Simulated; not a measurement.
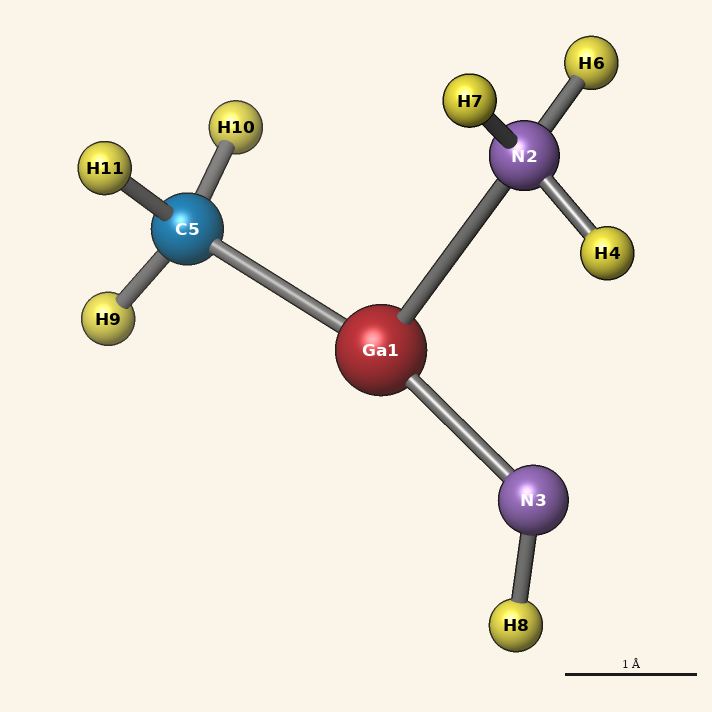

The geometry was computed by an optimisation with PBE0-D4/def2-TZVP.

### Describe the coordination of atom 5.

C5 has 4 neighbours (Ga1 at 1.95, H9 at 1.09, H10 at 1.09, H11 at 1.09 Å); the arrangement is tetrahedral.

### What is the geometry at Ga1?

Ga1 has 3 neighbours (N2 at 2.16, N3 at 1.74, C5 at 1.95 Å); the arrangement is T-shaped.

### What is the geometry at N3?

N3 has 2 neighbours (Ga1 at 1.74, H8 at 1.02 Å); the arrangement is bent.

Cost: a run of the PBE0-D4/def2-TZVP calculation behind this (11 atoms in its input) took 29 s (wall time) on 4 threads of Arm Neoverse V2. The host was shared, so the time is rough. The program was a development build.
